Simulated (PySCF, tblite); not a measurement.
# SiNH₅: bond homolysis, EPR parameters

What do calculations give for the bond homolysis, EPR parameters of SiNH₅ (`N[SiH3]`)?

Programs: tblite 0.8.0 and PySCF 2.14.0, with routines of our own; each step states its level. All values are computed. Atoms count from 0.

## 1. The starting structure

7 atoms, charge 0, multiplicity 1; geometry from: start built from the parent or by distance geometry.

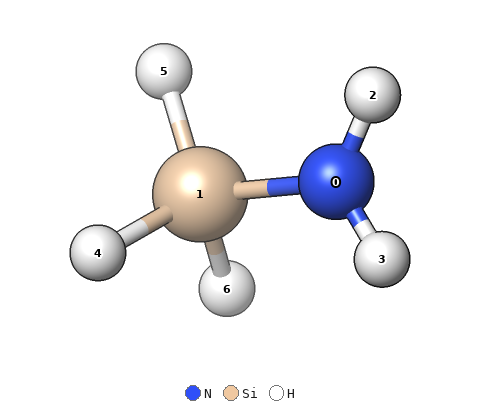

The starting geometry (nitrogen blue, silicon light orange, hydrogen white).

## 2. Optimising the geometry with GFN2-xTB

Job settings and geometry (Å):

```
{"job": {"kind": "relax", "xc": "GFN2-xTB", "basis": "xTB"}, "charge": 0, "multiplicity": 1}
N      1.053700    -0.132200     0.016900
Si    -0.685400     0.133900    -0.028400
H      1.691600     0.656800    -0.015600
H      1.412100    -1.053800    -0.013400
H     -1.225400    -0.365500     1.293800
H     -0.988300     1.530000    -0.258300
H     -1.251700    -0.759400    -1.049200
```

On the command line:

```bash
> OMP_NUM_THREADS=1 python redox_run.py task.json out
```

One launch serves the whole session: the jobs run in the order shown.

Output:

```text
step      E/eV     max force
  0    -196.09479    2.171
  1    -196.15888    0.945
  2    -196.17802    0.483
  3    -196.18813    0.295
  4    -196.19137    0.200
  5    -196.19473    0.147
  6    -196.19585    0.138
  7    -196.19911    0.141
  8    -196.20013    0.114
  9    -196.20112    0.096
 10    -196.20221    0.120
 11    -196.20388    0.169
 12    -196.20559    0.166
 13    -196.20699    0.108
 14    -196.20835    0.139
 15    -196.21048    0.193
 16    -196.21336    0.230
 17    -196.21634    0.206
 18    -196.21885    0.193
 19    -196.22071    0.195
 20    -196.22298    0.220
 21    -196.22632    0.230
 22    -196.23112    0.113
 23    -196.23176    0.081
 24    -196.23214    0.058
 25    -196.23257    0.068
 26    -196.23356    0.093
 27    -196.23463    0.100
 28    -196.23532    0.088
 29    -196.23558    0.044
 30    -196.23572    0.043
 31    -196.23589    0.064
 32    -196.23626    0.104
 33    -196.23729    0.186
 34    -196.23842    0.229
 35    -196.24013    0.219
 36    -196.24185    0.119
 37    -196.24264    0.055
 38    -196.24289    0.055
 39    -196.24303    0.055
 40    -196.24324    0.049
 41    -196.24343    0.071
 42    -196.24373    0.064
 43    -196.24390    0.071
 44    -196.24406    0.032
 45    -196.24412    0.017
 46    -196.24414    0.016
 47    -196.24416    0.014
 48    -196.24419    0.016
 49    -196.24422    0.025
 50    -196.24424    0.020
 51    -196.24425    0.009
```

Along the way: (not every step is listed)

```tsv
step	energy from step 0 (eV)	largest force (eV/Å)
0	0.0000	2.1714
1	-0.0641	0.9448
2	-0.0832	0.4827
3	-0.0933	0.2946
4	-0.0966	0.1996
5	-0.0999	0.1475
6	-0.1011	0.1385
7	-0.1043	0.1412
8	-0.1053	0.1145
11	-0.1091	0.1692
14	-0.1136	0.1391
17	-0.1216	0.2056
20	-0.1282	0.2202
23	-0.1370	0.0808
26	-0.1388	0.0932
29	-0.1408	0.0436
32	-0.1415	0.1037
35	-0.1453	0.2191
38	-0.1481	0.0549
41	-0.1486	0.0711
44	-0.1493	0.0315
46	-0.1493	0.0156
47	-0.1494	0.0139
48	-0.1494	0.0163
49	-0.1494	0.0250
50	-0.1495	0.0201
51	-0.1495	0.0091
```

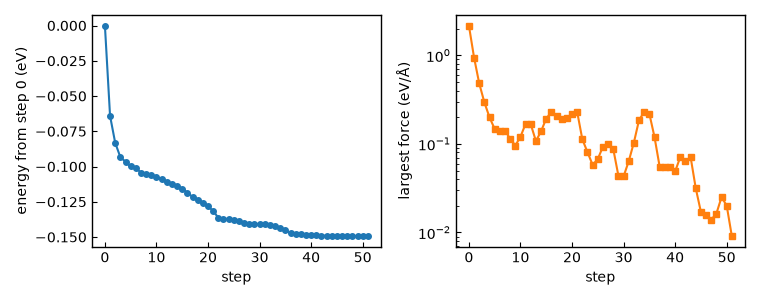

Energy and force, step by step.

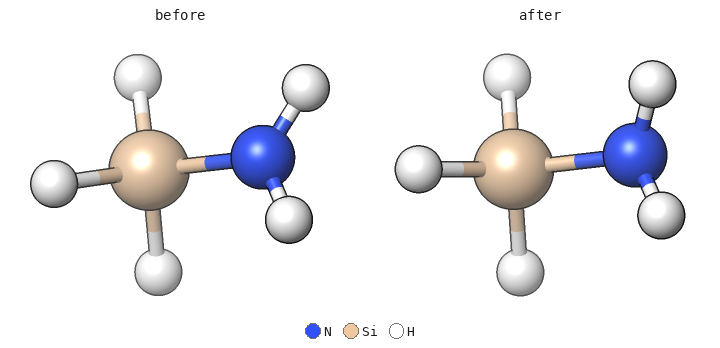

Before and after, at one scale.

Distances of close pairs at the start and the end, largest changes first:

```tsv
bond	before (Å)	after (Å)	change (Å)
Si1–H4	1.513	1.472	-0.041
N0–Si1	1.760	1.723	-0.037
N0–H3	0.989	1.008	+0.018
Si1–H5	1.447	1.461	+0.014
Si1–H6	1.470	1.461	-0.009
N0–H2	1.015	1.007	-0.008
```

The final coordinates are the input of the step that follows.

## 3. Vibrational analysis with GFN2-xTB

Job settings and geometry (Å):

```
{"job": {"kind": "ir", "xc": "GFN2-xTB", "basis": "xTB"}, "charge": 0, "multiplicity": 1}
N      1.028525    -0.076191    -0.193708
Si    -0.677048     0.089742    -0.013602
H      1.630573     0.568516     0.292620
H      1.430213    -0.999636    -0.161413
H     -1.203035    -0.232262     1.322985
H     -0.952163     1.493005    -0.311444
H     -1.250397    -0.833365    -0.989593
```

Output:

```text
mode    cm-1     km/mol
  1     227.9     10.99
  2     525.3     94.29
  3     570.0     55.11
  4     579.5    183.22
  5     758.4    235.34
  6     809.4     22.83
  7     812.9    256.68
  8     842.7    265.82
  9     900.3    199.54
 10    1533.6     41.08
 11    2176.9    422.57
 12    2279.9    152.50
 13    2281.5    446.07
 14    3474.2      1.22
 15    3506.1      1.84
ZPE 127.273  H(298)-E 140.971  G(298)-E 62.550 kJ/mol  S 263.03 J/(mol K)
```

Which atoms move in the most intense modes:

```tsv
cm⁻¹	km/mol	atoms
580	183.2	H4 42 %, N0 15 %, H6 13 %, H5 11 %
758	235.3	H6 47 %, H5 47 %
813	256.7	H4 34 %, H6 31 %, H5 29 %
843	265.8	H4 24 %, H2 24 %, H3 24 %
900	199.5	N0 49 %, Si1 38 %
2177	422.6	H4 94 %
2280	152.5	H5 53 %, H6 43 %
2282	446.1	H6 53 %, H5 43 %
```

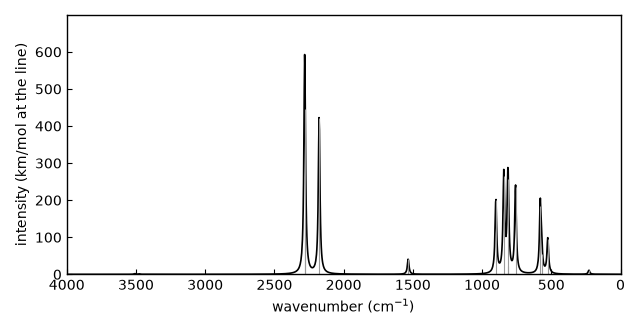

The infrared spectrum from these modes, unscaled. Lines are broadened to a width of 14 cm⁻¹ (Lorentzian).

## 4. Relaxing the molecule at PBE0-D3(BJ)/def2-SVP

The job, as its differences from that of step 3:

```diff
@@ -1,2 +1,2 @@
-{"job": {"kind": "ir", "xc": "GFN2-xTB", "basis": "xTB"}, "charge": 0, "multiplicity": 1}
+{"job": {"xc": "PBE0", "basis": "def2-SVP", "d3": "d3bj", "grid": 1, "kind": "geom"}, "charge": 0, "multiplicity": 1}
 N      1.028525    -0.076191    -0.193708
```

Output:

```text
step   0  E = -346.93424312  max force = 0.013517
step   1  E = -346.93628872  max force = 0.003163
step   2  E = -346.93633459  max force = 0.000296
step   3  E = -346.93633528  max force = 0.000051
optimisation converged
```

It took 3.2 s on 1 thread of Arm Neoverse V1, shared host.

Step by step:

```tsv
step	energy from step 0 (eV)	largest force component (eV/Å)
0	0.0000	0.6951
1	-0.0557	0.1626
2	-0.0569	0.0152
3	-0.0569	0.0026
```

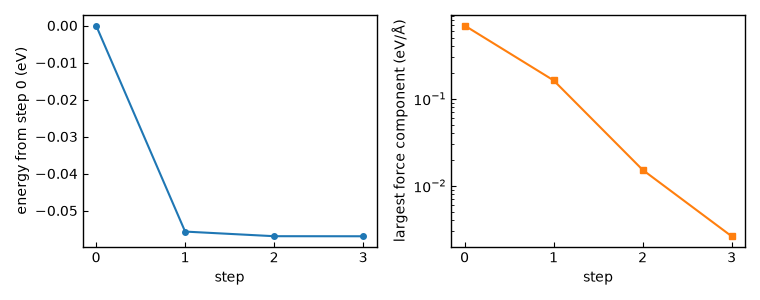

Energy and largest force along the relaxation.

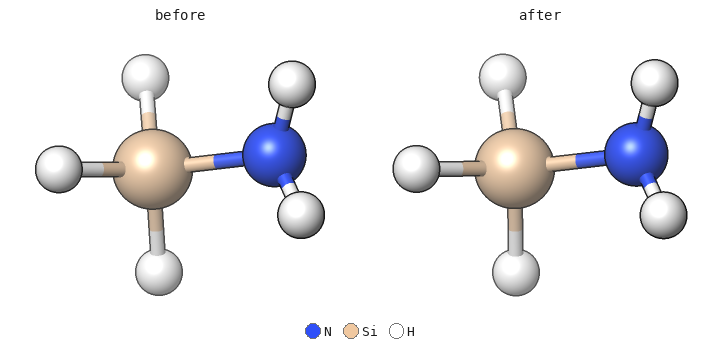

The geometry before (left) and after (right).

Distances of close pairs at the start and the end, largest changes first:

```tsv
bond	before (Å)	after (Å)	change (Å)
Si1–H6	1.461	1.494	+0.033
Si1–H5	1.461	1.494	+0.033
Si1–H4	1.472	1.504	+0.032
N0–Si1	1.723	1.733	+0.010
N0–H2	1.007	1.014	+0.007
N0–H3	1.008	1.014	+0.007
```

The final coordinates are the input of the step that follows.

```tsv
at the end point	value
point group (found at 0.08 Å tolerance)	Cs
rotational constants (GHz, main isotopes)	67.790, 12.548, 12.129
dipole moment (D)	1.44
```

## 5. Harmonic vibrations (SiNH5): PBE0-D3(BJ)/def2-SVP

Job settings and geometry (Å):

```
{"job": {"xc": "PBE0", "basis": "def2-SVP", "d3": "d3bj", "grid": 2, "kind": "hessian"}, "charge": 0, "multiplicity": 1}
N      1.063720    -0.086463    -0.180419
Si    -0.652286     0.089145    -0.018036
H      1.671581     0.569589     0.297795
H      1.466981    -1.016744    -0.158878
H     -1.235563    -0.226601     1.331442
H     -1.000661     1.509529    -0.323305
H     -1.304455    -0.827277    -1.001340
```

Output:

```text
coarse grid: 5792 points
cycle   1  E = -346.8676551514  dE = -1.172e-01  |g| = 3.751e-01  |ddm| = 2.261e+00
cycle   2  E = -346.8417811157  dE =  2.587e-02  |g| = 5.013e-01  |ddm| = 7.202e-01
cycle   3  E = -346.8980559736  dE = -5.627e-02  |g| = 2.825e-02  |ddm| = 4.499e-01
cycle   4  E = -346.8982825086  dE = -2.265e-04  |g| = 3.252e-03  |ddm| = 3.523e-02
cycle   5  E = -346.8982853758  dE = -2.867e-06  |g| = 5.611e-04  |ddm| = 4.634e-03
final grid: 49784 points
cycle   6  E = -346.9363104032  dE = -4.277e-06  |g| = 4.883e-03  |ddm| = 9.141e-03
cycle   7  E = -346.9363052375  dE =  5.166e-06  |g| = 6.892e-03  |ddm| = 9.141e-03
cycle   8  E = -346.9363156327  dE = -1.040e-05  |g| = 7.853e-05  |ddm| = 5.436e-03
cycle   9  E = -346.9363156349  dE = -2.191e-09  |g| = 2.440e-05  |ddm| = 1.496e-04
cycle  10  E = -346.9363156351  dE = -1.897e-10  |g| = 4.262e-06  |ddm| = 3.412e-05
cycle  11  E = -346.9363156351  dE = -5.912e-12  |g| = 6.869e-07  |ddm| = 6.668e-06
converged SCF energy = -346.9363156351

mode    cm-1
  1     196.9
  2     412.0
  3     625.7
  4     707.5
  5     849.2
  6     913.5
  7     913.8
  8     977.5
  9     995.0
 10    1549.6
 11    2174.2
 12    2234.5
 13    2238.2
 14    3608.1
 15    3705.3
ZPE 132.193  H(298)-E 145.705  G(298)-E 67.239 kJ/mol  S 263.18 J/(mol K)
```

Wall time 18 s (1 thread of Arm Neoverse V1, shared host); peak memory 0.77 GiB.

Zero-point energy 132.19 kJ/mol (xTB gave 127.27).

## 6. Single point (SiNH5): M06-2X/def2-TZVP

Geometry: PBE0-D3(BJ)/def2-SVP.

The job, as its differences from that of step 5:

```diff
@@ -1,2 +1,2 @@
-{"job": {"xc": "PBE0", "basis": "def2-SVP", "d3": "d3bj", "grid": 2, "kind": "hessian"}, "charge": 0, "multiplicity": 1}
+{"job": {"kind": "sp", "xc": "M06-2X", "basis": "def2-TZVP", "grid": 3}, "charge": 0, "multiplicity": 1}
 N      1.063720    -0.086463    -0.180419
```

Output:

```text
coarse grid: 23896 points
cycle   1  E = -347.2224752052  dE = -1.143e-01  |g| = 3.236e-01  |ddm| = 1.696e+00
cycle   2  E = -347.2239669614  dE = -1.492e-03  |g| = 3.340e-01  |ddm| = 3.652e-01
cycle   3  E = -347.2461852643  dE = -2.222e-02  |g| = 3.307e-02  |ddm| = 1.850e-01
cycle   4  E = -347.2464371858  dE = -2.519e-04  |g| = 6.492e-03  |ddm| = 2.490e-02
cycle   5  E = -347.2464469736  dE = -9.788e-06  |g| = 8.017e-04  |ddm| = 5.229e-03
final grid: 82128 points
cycle   6  E = -347.2462237873  dE = -4.428e-06  |g| = 1.143e-03  |ddm| = 5.205e-03
cycle   7  E = -347.2462239501  dE = -1.627e-07  |g| = 6.449e-04  |ddm| = 1.169e-03
cycle   8  E = -347.2462240085  dE = -5.848e-08  |g| = 2.226e-04  |ddm| = 4.190e-04
cycle   9  E = -347.2462240188  dE = -1.029e-08  |g| = 6.185e-05  |ddm| = 1.571e-04
cycle  10  E = -347.2462240198  dE = -9.928e-10  |g| = 7.365e-06  |ddm| = 5.766e-05
converged SCF energy = -347.2462240198
```

Run time: 4 s. Hardware: 1 thread of Arm Neoverse V1, shared host; peak memory 0.48 GiB.

## 7. Optimising the geometry with GFN2-xTB

This step treats SiNH₄ radical, labelled `N[SiH2]` (the label fixes atoms and charge, not where charge and spin sit).

Job settings and geometry (Å):

```
{"job": {"kind": "relax", "xc": "GFN2-xTB", "basis": "xTB"}, "charge": 0, "multiplicity": 2}
N      1.080000    -0.092600    -0.185700
Si    -0.663000     0.097800    -0.041100
H      1.689000     0.562000     0.301000
H      1.464500    -1.002100    -0.179500
H     -1.003900     1.505700    -0.312000
H     -1.315500    -0.829000    -1.010100
```

Output:

```text
step      E/eV     max force
  0    -180.49218    1.438
  1    -180.51424    0.510
  2    -180.52142    0.275
  3    -180.52651    0.123
  4    -180.52734    0.118
  5    -180.53099    0.183
  6    -180.53277    0.190
  7    -180.53403    0.097
  8    -180.53426    0.039
  9    -180.53440    0.043
 10    -180.53455    0.048
 11    -180.53468    0.042
 12    -180.53474    0.019
 13    -180.53476    0.014
 14    -180.53477    0.012
 15    -180.53478    0.012
 16    -180.53478    0.005
```

Step by step:

```tsv
step	energy from step 0 (eV)	largest force (eV/Å)
0	0.0000	1.4382
1	-0.0221	0.5099
2	-0.0292	0.2751
3	-0.0343	0.1225
4	-0.0352	0.1180
5	-0.0388	0.1828
6	-0.0406	0.1899
7	-0.0419	0.0973
8	-0.0421	0.0390
9	-0.0422	0.0430
10	-0.0424	0.0481
11	-0.0425	0.0424
12	-0.0426	0.0186
13	-0.0426	0.0141
14	-0.0426	0.0119
15	-0.0426	0.0118
16	-0.0426	0.0050
```

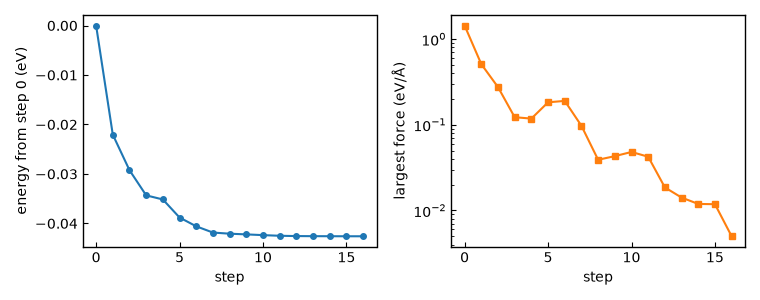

Energy and force, step by step.

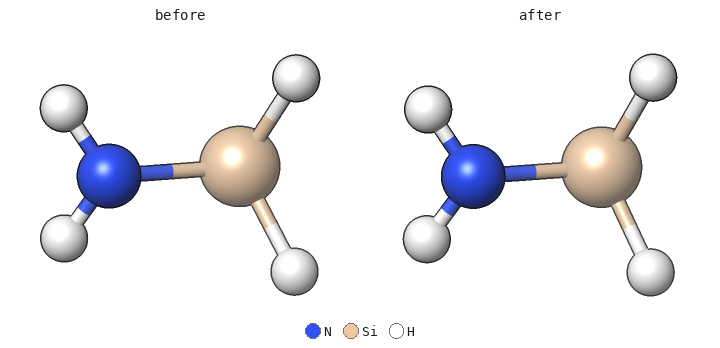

Before and after, at one scale.

Close pairs (by a distance rule), those that changed most:

```tsv
bond	before (Å)	after (Å)	change (Å)
Si1–H5	1.491	1.456	-0.035
N0–Si1	1.759	1.734	-0.026
N0–H3	0.987	1.007	+0.020
Si1–H4	1.474	1.456	-0.017
N0–H2	1.018	1.007	-0.011
```

The end geometry stands in the next job.

## 8. Infrared spectrum with GFN2-xTB

Job settings and geometry (Å):

```
{"job": {"kind": "ir", "xc": "GFN2-xTB", "basis": "xTB"}, "charge": 0, "multiplicity": 2}
N      1.048107    -0.076995    -0.206844
Si    -0.669503     0.100284    -0.053754
H      1.645758     0.559761     0.294748
H      1.441873    -1.003570    -0.180346
H     -0.954918     1.508434    -0.291084
H     -1.260192    -0.846155    -0.990053
```

Output:

```text
mode    cm-1     km/mol
  1     186.3     11.19
  2     512.1    103.84
  3     543.2     33.91
  4     622.3    192.46
  5     715.7    130.83
  6     816.5     83.31
  7     876.4    158.51
  8    1532.1     40.36
  9    2286.0    116.16
 10    2301.9    660.43
 11    3478.5      2.11
 12    3512.7      1.67
ZPE 103.978  H(298)-E 117.527  G(298)-E 37.916 kJ/mol  S 267.02 J/(mol K)
```

Which atoms move in the most intense modes:

```tsv
cm⁻¹	km/mol	atoms
512	103.8	H2 36 %, H3 36 %, N0 17 %
622	192.5	H4 39 %, H5 38 %
716	130.8	H5 48 %, H4 48 %
816	83.3	H2 38 %, H3 38 %, N0 13 %
876	158.5	N0 51 %, Si1 36 %
1532	40.4	H3 45 %, H2 45 %, N0 10 %
2286	116.2	H5 56 %, H4 43 %
2302	660.4	H4 54 %, H5 41 %
```

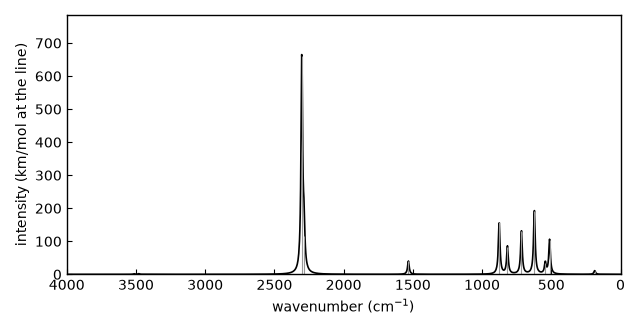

The infrared spectrum from these modes, unscaled. Lines are broadened to a width of 14 cm⁻¹ (Lorentzian).

## 9. Geometry optimisation at PBE0-D3(BJ)/def2-SVP

This step treats SiNH₄ radical, labelled `N[SiH2]` (the label fixes atoms and charge, not where charge and spin sit).

The job, as its differences from that of step 8:

```diff
@@ -1,2 +1,2 @@
-{"job": {"kind": "ir", "xc": "GFN2-xTB", "basis": "xTB"}, "charge": 0, "multiplicity": 2}
+{"job": {"xc": "PBE0", "basis": "def2-SVP", "d3": "d3bj", "grid": 1, "kind": "geom"}, "charge": 0, "multiplicity": 2}
 N      1.048107    -0.076995    -0.206844
```

Output:

```text
step   0  E = -346.29093011  max force = 0.017675
step   1  E = -346.29298956  max force = 0.002498
step   2  E = -346.29306956  max force = 0.000193
step   3  E = -346.29307116  max force = 0.000102
optimisation converged
```

Wall time 4 s (1 thread of Arm Neoverse V1, shared host).

The steps of the relaxation:

```tsv
step	energy from step 0 (eV)	largest force component (eV/Å)
0	0.0000	0.9089
1	-0.0560	0.1285
2	-0.0582	0.0099
3	-0.0583	0.0052
```

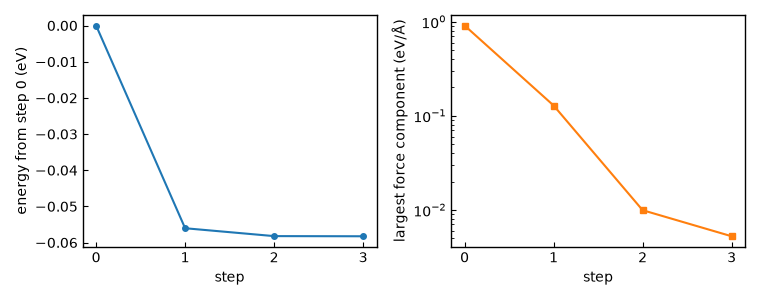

Energy and largest force along the relaxation.

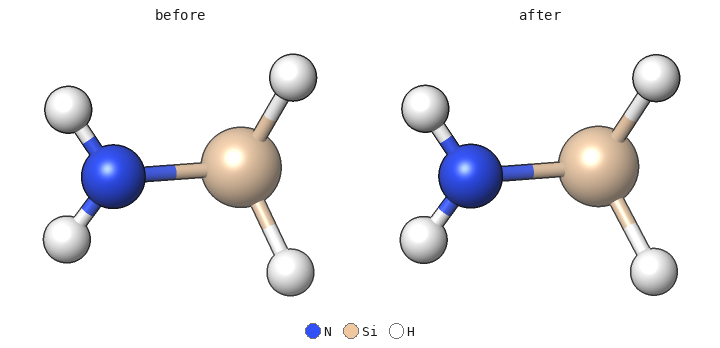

The geometry before (left) and after (right).

Distances of close pairs at the start and the end, largest changes first:

```tsv
bond	before (Å)	after (Å)	change (Å)
Si1–H4	1.456	1.502	+0.045
Si1–H5	1.456	1.502	+0.045
N0–H2	1.007	1.015	+0.008
N0–H3	1.007	1.015	+0.008
N0–Si1	1.734	1.739	+0.005
```

The next job starts from the end point, and lists it.

```tsv
at the end point	value
point group (found at 0.08 Å tolerance)	Cs
rotational constants (GHz, main isotopes)	91.583, 13.629, 12.490
dipole moment (D)	1.67
⟨S²⟩	0.752
```

## 10. Harmonic vibrations (SiNH4 radical, N[SiH2]): PBE0-D3(BJ)/def2-SVP

Job settings and geometry (Å):

```
{"job": {"xc": "PBE0", "basis": "def2-SVP", "d3": "d3bj", "grid": 2, "kind": "hessian"}, "charge": 0, "multiplicity": 2}
N      1.061933    -0.089187    -0.178199
Si    -0.660230     0.088842    -0.017721
H      1.674413     0.564893     0.298171
H      1.467239    -1.019505    -0.173395
H     -0.993432     1.519476    -0.329560
H     -1.299622    -0.820571    -1.027182
```

Output:

```text
coarse grid: 5168 points
cycle   1  E = -346.2260239764  dE = -6.353e-02  |g| = 2.513e-01  |ddm| = 1.612e+00
cycle   2  E = -346.1905671666  dE =  3.546e-02  |g| = 3.692e-01  |ddm| = 4.878e-01
cycle   3  E = -346.2546029564  dE = -6.404e-02  |g| = 3.028e-02  |ddm| = 3.265e-01
cycle   4  E = -346.2551618694  dE = -5.589e-04  |g| = 5.133e-03  |ddm| = 4.021e-02
cycle   5  E = -346.2551873800  dE = -2.551e-05  |g| = 1.166e-03  |ddm| = 1.009e-02
cycle   6  E = -346.2551890560  dE = -1.676e-06  |g| = 3.982e-04  |ddm| = 3.021e-03
final grid: 44408 points
cycle   7  E = -346.2930457322  dE = -3.027e-06  |g| = 4.086e-03  |ddm| = 6.939e-03
cycle   8  E = -346.2930354175  dE =  1.031e-05  |g| = 6.316e-03  |ddm| = 8.014e-03
cycle   9  E = -346.2930533266  dE = -1.791e-05  |g| = 1.139e-04  |ddm| = 4.892e-03
cycle  10  E = -346.2930533389  dE = -1.231e-08  |g| = 5.705e-05  |ddm| = 2.474e-04
cycle  11  E = -346.2930533415  dE = -2.600e-09  |g| = 1.523e-05  |ddm| = 1.021e-04
cycle  12  E = -346.2930533418  dE = -2.667e-10  |g| = 3.162e-06  |ddm| = 3.887e-05
cycle  13  E = -346.2930533418  dE = -1.927e-11  |g| = 6.220e-07  |ddm| = 1.137e-05
converged SCF energy = -346.2930533418

mode    cm-1
  1     240.1
  2     448.1
  3     637.0
  4     753.1
  5     834.1
  6     892.6
  7     894.0
  8    1547.4
  9    2162.2
 10    2194.0
 11    3602.5
 12    3702.0
ZPE 107.108  H(298)-E 120.133  G(298)-E 41.421 kJ/mol  S 264.00 J/(mol K)
```

Wall time 26 s (1 thread of Arm Neoverse V1, shared host); peak memory 0.74 GiB.

Zero-point energy 107.11 kJ/mol (xTB gave 103.98).

## 11. Single point (SiNH₄ radical, N[SiH2]): M06-2X/def2-TZVP

Geometry: PBE0-D3(BJ)/def2-SVP.

Job settings and geometry (Å):

```
{"job": {"kind": "sp", "xc": "M06-2X", "basis": "def2-TZVP", "grid": 3}, "charge": 0, "multiplicity": 2}
N      1.061933    -0.089187    -0.178199
Si    -0.660230     0.088842    -0.017721
H      1.674413     0.564893     0.298171
H      1.467239    -1.019505    -0.173395
H     -0.993432     1.519476    -0.329560
H     -1.299622    -0.820571    -1.027182
```

Output:

```text
coarse grid: 21424 points
cycle   1  E = -346.5757632436  dE = -6.029e-02  |g| = 2.129e-01  |ddm| = 1.244e+00
cycle   2  E = -346.5784948512  dE = -2.732e-03  |g| = 2.218e-01  |ddm| = 2.652e-01
cycle   3  E = -346.5990203694  dE = -2.053e-02  |g| = 3.253e-02  |ddm| = 1.312e-01
cycle   4  E = -346.5997518480  dE = -7.315e-04  |g| = 7.779e-03  |ddm| = 3.774e-02
cycle   5  E = -346.5998562755  dE = -1.044e-04  |g| = 2.685e-03  |ddm| = 1.910e-02
cycle   6  E = -346.5998744732  dE = -1.820e-05  |g| = 8.989e-04  |ddm| = 8.853e-03
cycle   7  E = -346.5998765272  dE = -2.054e-06  |g| = 2.607e-04  |ddm| = 2.924e-03
final grid: 72320 points
cycle   8  E = -346.5997499703  dE = -3.617e-06  |g| = 9.581e-04  |ddm| = 3.539e-03
cycle   9  E = -346.5997501734  dE = -2.031e-07  |g| = 6.688e-04  |ddm| = 1.174e-03
cycle  10  E = -346.5997503323  dE = -1.589e-07  |g| = 2.350e-04  |ddm| = 4.434e-04
cycle  11  E = -346.5997503618  dE = -2.948e-08  |g| = 6.431e-05  |ddm| = 1.907e-04
cycle  12  E = -346.5997503705  dE = -8.689e-09  |g| = 2.040e-05  |ddm| = 1.789e-04
converged SCF energy = -346.5997503705
```

Run time: 6.5 s. Hardware: 1 thread of Arm Neoverse V1, shared host.

(Continued in part 2 of 3.)
